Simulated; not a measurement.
**GaHCl: geometry relaxation**

The run: geometry relaxation of GaHCl, multiplicity 2. Method and program: B3LYP/def2-SVP, UKS.

Figures and captions count atoms from 1; the log counts them from 0 in places.

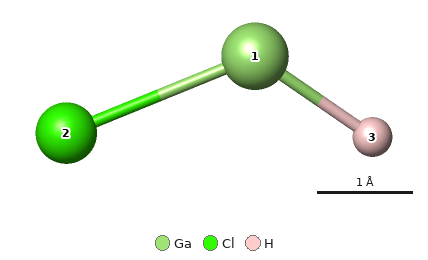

Figure 1. The starting structure (ball-and-stick view, seen at a tilt; atoms are numbered from 1 in the order of the input). Sticks mark near contacts.

## Summary

```tsv
quantity	value
outcome	converged
total energy	−2385.336856 hartree
basis functions	55
largest force	0.000 eV/Å
⟨S²⟩	0.754
SCF solution under orbital rotations	stable
dipole moment	1.82 D
hardware	1 thread of Arm Neoverse V2, 128 GiB of memory available, shared host
wall time	11 s
peak memory	0.13 GiB
```

## Input
```yaml
crystal:
  periodic: [false, false, false]
  atoms:
    - symbol: Ga
      position_ang: [0.470000, 0.208100, 0.146200]
    - symbol: Cl
      position_ang: [0.927500, -1.856600, 0.504600]
    - symbol: H
      position_ang: [1.477200, 1.340600, 0.426900]
basis:
  gaussian: {orbitals: def2-SVP}
magnetization: {spin_polarized: true, initial_magnetization: 1}
hamiltonian: {xc: {name: B3LYP}}
relax: {}
```

Launched with:
```bash
dft run molecule.yaml --threads 1 --pin off --max-ram 3480MiB --events-out events.jsonl --progress --plain --runs-dir runs
```

## Log
```
The last accepted step is kept in runs//last_step.txt (removed where the run ends without a failure and the disk answers)
Functional definition: B3LYP
  name "B3LYP"
  parameter a0 = 0.2
  parameter ax = 0.72
  parameter ac = 0.81
  exchange = (1 - a0 - ax)*slater_x + ax*b88_x + a0*exact_x
  correlation = (1 - ac)*vwn_rpa_c + ac*lyp_c
562 factors; integrals over basis functions are off by at most 2.9e-4 eV
mean field evaluation 1: about -64907.2851 eV, gradient 1.6e1 eV
mean field evaluation 2: about -64906.6264 eV, gradient 2.2e1 eV
mean field evaluation 4: about -64908.2454 eV, gradient 5.2e-1 eV
mean field evaluation 8: about -64908.2497 eV, gradient 1.2e-2 eV
mean field evaluation 16: about -64908.2497 eV, gradient 7.7e-5 eV
mean field -64908.24969756 eV, -2385.3341799934 hartree, gradient 7.7e-5 eV, S^2 0.753022; 0 other end points of the search recorded, 0 dependent functions left out
the calculation of the forces begins
reference -64908.24988967 eV, -2385.3341870534 hartree; 25, 24 occupied and 30, 31 virtual orbitals, 562 factors
relax step   1: F+E_penalty+E_count = -64908.24969756 eV  Δ(F+E_penalty+E_count) = +0.000e0 eV  max|allowed force component| = 1.047e0 eV/Å  Δτ_max = 0.0000 Å  (28 SCF iters, accepted)
these checks for a lower state are left out or cut short: starts, cluster_reference, orbital_swaps, neighbouring_geometries, increment
562 factors; integrals over basis functions are off by at most 2.9e-4 eV
mean field -64908.31796233 eV, -2385.3366886776 hartree, gradient 2.5e-5 eV, S^2 0.753829; 0 other end points of the search recorded, 0 dependent functions left out
the calculation of the forces begins
reference -64908.31815365 eV, -2385.3366957082 hartree; 25, 24 occupied and 30, 31 virtual orbitals, 562 factors
relax step   2: F+E_penalty+E_count = -64908.31796233 eV  Δ(F+E_penalty+E_count) = -6.826e-2 eV  max|allowed force component| = 2.366e-1 eV/Å  Δτ_max = 0.0797 Å  (31 SCF iters, accepted)
these checks for a lower state are left out or cut short: starts, cluster_reference, orbital_swaps, neighbouring_geometries, increment
562 factors; integrals over basis functions are off by at most 3.0e-4 eV
mean field -64908.32229758 eV, -2385.3368479950 hartree, gradient 5.5e-5 eV, S^2 0.754178; 0 other end points of the search recorded, 0 dependent functions left out
the calculation of the forces begins
reference -64908.32248899 eV, -2385.3368550292 hartree; 25, 24 occupied and 30, 31 virtual orbitals, 562 factors
relax step   3: F+E_penalty+E_count = -64908.32229758 eV  Δ(F+E_penalty+E_count) = -4.335e-3 eV  max|allowed force component| = 1.735e-2 eV/Å  Δτ_max = 0.0158 Å  (30 SCF iters, accepted)
these checks for a lower state are left out or cut short: starts, cluster_reference, orbital_swaps, neighbouring_geometries, increment
562 factors; integrals over basis functions are off by at most 3.0e-4 eV
mean field evaluation 32: about -64908.3223 eV, gradient 5.5e-2 eV
mean field -64908.32232046 eV, -2385.3368488360 hartree, gradient 2.8e-5 eV, S^2 0.754208; 0 other end points of the search recorded, 0 dependent functions left out
the calculation of the forces begins
reference -64908.32251187 eV, -2385.3368558702 hartree; 25, 24 occupied and 30, 31 virtual orbitals, 562 factors
relax step   4: F+E_penalty+E_count = -64908.32232046 eV  Δ(F+E_penalty+E_count) = -2.288e-5 eV  max|allowed force component| = 3.106e-4 eV/Å  Δτ_max = 0.0011 Å  (23 SCF iters, accepted)
```

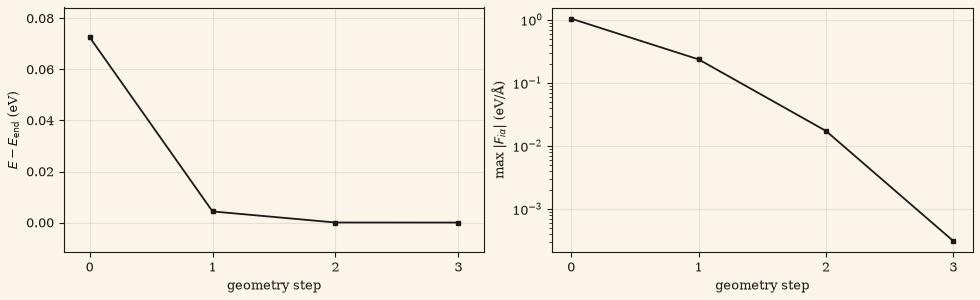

Figure 2. Progress of the relaxation, step by step (the first geometry is step 0 here and step 1 in the log).

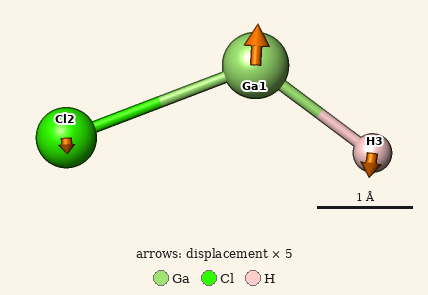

Figure 3. The starting structure with the displacements as orange arrows, magnified 5 times (ball-and-stick view, seen at a tilt). The two geometries are laid on each other by the best rigid fit. Over 3 geometry steps the energy falls by 0.073 eV. The largest force component goes from 1 to 0.00031 eV/Å. The largest move after the best rigid fit is that of Ga1, 0.090 Å. By element the largest moves are Ga 0.090 Å, H 0.054 Å, Cl 0.036 Å. Distances before and after: Ga1–H3 1.541 → 1.621 Å, Ga1–Cl2 2.145 → 2.196 Å. Among the angles that change: Cl2–Ga1–H3 122.5° → 115.2°. (Atoms are counted from 1 in the order of the input.)

```
562 factors; integrals over basis functions are off by at most 3.0e-4 eV
mean field -64908.32232046 eV, -2385.3368488360 hartree, gradient 2.8e-5 eV, S^2 0.754208; 1 other end points of the search recorded, 0 dependent functions left out
the calculation of the forces begins
reference -64908.32251187 eV, -2385.3368558702 hartree; 25, 24 occupied and 30, 31 virtual orbitals, 562 factors
Total energy: -64908.32251187 eV, -2385.3368558702 hartree
Atom 0 at     0.388011     0.222852     0.113776 Å, force     0.000182    -0.000025     0.000071 eV/Å
Atom 1 at     0.960016    -1.858259     0.517084 Å, force    -0.000125    -0.000286    -0.000022 eV/Å
Atom 2 at     1.526673     1.327507     0.446840 Å, force    -0.000058     0.000311    -0.000050 eV/Å
Dipole moment:    -0.131586     0.345528    -0.080852 e Å
```

## Trajectory as extended XYZ (Å, eV, eV/Å), 4 frames, from step=1 to step=4
```
3
Properties=species:S:1:pos:R:3:forces:R:3 step=1 energy=-64908.24970
Ga    0.4700    0.2081    0.1462   -1.0466   0.0422  -0.4008
Cl    0.9275   -1.8566    0.5046    0.2777  -0.6183   0.1607
H     1.4772    1.3406    0.4269    0.7689   0.5760   0.2401
3
Properties=species:S:1:pos:R:3:forces:R:3 step=2 energy=-64908.31796
Ga    0.3977    0.2251    0.1172   -0.2366  -0.0366  -0.0865
Cl    0.9596   -1.8467    0.5159    0.0427  -0.1467   0.0293
H     1.5174    1.3137    0.4445    0.1939   0.1832   0.0572
3
Properties=species:S:1:pos:R:3:forces:R:3 step=3 energy=-64908.32230
Ga    0.3890    0.2229    0.1141   -0.0173  -0.0027  -0.0063
Cl    0.9598   -1.8577    0.5170    0.0033  -0.0095   0.0021
H     1.5259    1.3269    0.4466    0.0140   0.0123   0.0042
3
Properties=species:S:1:pos:R:3:forces:R:3 step=4 energy=-64908.32232
Ga    0.3880    0.2229    0.1138    0.0002   0.0000   0.0001
Cl    0.9600   -1.8583    0.5171   -0.0001  -0.0003   0.0000
H     1.5267    1.3275    0.4468   -0.0001   0.0003  -0.0001
```
